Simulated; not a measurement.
Input

```
crystal:
  lattice:
    - [2.7379150942, 1.4710606775, 8.0016859055]
    - [-2.4091662058, 1.4847803988, 7.8945236009]
    - [0.1762560715, -2.976316726, 7.9518675843]
  atoms:
    - { symbol: K, position: [-0.0037175355, 0.0021146381, -0.0037645681] }
    - { symbol: Sc, position: [0.4978852809, 0.5085820103, 0.4914631531] }
    - { symbol: Br, position: [0.6050733544, 0.6204598178, 0.6023343399] }
    - { symbol: Br, position: [0.8391508955, 0.8586905357, 0.8472987625] }
    - { symbol: Br, position: [0.1409354156, 0.1577490584, 0.1476316725] }
    - { symbol: Br, position: [0.3935640214, 0.3895258475, 0.3983056949] }
kpoints:
  mp_grid: { grid: [4, 4, 4] }
hamiltonian:
  xc: pbesol
scf:
  occupations: { method: fermi_dirac, width: 0.05 }
relax:
  f_tol: 0.01
  cell: {}
  max_steps: 120
output:
  write_density: true
  write_potential: true
  elf: true
  volumetric_format: npy
```

Command:

```sh
dft run input.yaml --threads 2 --pin off --max-ram 2211MiB --backend cpu --events-out ev --progress --plain --runs-dir out
```

Below, planes, directions and counts refer to the conventional cell (a = 15.38 Å, b = 5.34 Å, c = 5.27 Å, α = 90.00°, β = 96.18°, γ = 90.01°).

The fields are those of the run's last geometry, not of the input's.

Space group Cm (the run itself found P1); a cell that goes back to a database of computed crystals (as listed there, or changed since), not necessarily the ambient phase; started from the BaSrI4-166 prototype, which need not be the ambient phase; changed on purpose from its base cell (shaken).

All numbers below come from an electronic-structure code, DFT, PBEsol, plane waves, PAW.

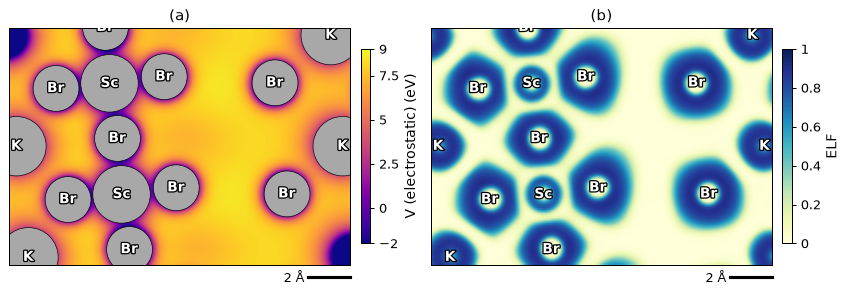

KScBr₄. (a) electrostatic potential energy of an electron; (b) ELF on the (010) plane of the conventional cell. Grey discs cover the atomic cores in the potential map.

Core electrons are frozen (PAW), and the valence fields are smoothed inside the atomic spheres.

### Interpret the plot.

- Atoms in the plane: K, Sc and Br.
- Sc–Br (2.53 Å): the ELF is about 0.50 at the midpoint.
- K–Br (3.30 Å): the ELF is about 0.10 at the midpoint; a largely ionic contact.
- Sc–Br (2.62 Å): the ELF is about 0.40 at the midpoint.
- Sc–Br (2.62 Å): the ELF is about 0.40 at the midpoint.
- K–Br (3.46 Å): the ELF is about 0.10 at the midpoint (an ionic contact with no shared pair).
- The features right at K and Sc lie inside the PAW spheres, where the map follows smoothed inner orbitals and isn't to be read closely.
- Outside the cores the potential energy rises away from the atoms and is highest about 2.5 Å from the nearest atoms; its zero is arbitrary.

The PBEsol relaxation behind this (6 atoms in its input) took 8 min of wall time on 2 threads of Arm Neoverse V2, with a peak memory of 0.56 GiB. The host was shared with other jobs. The program was a development build.
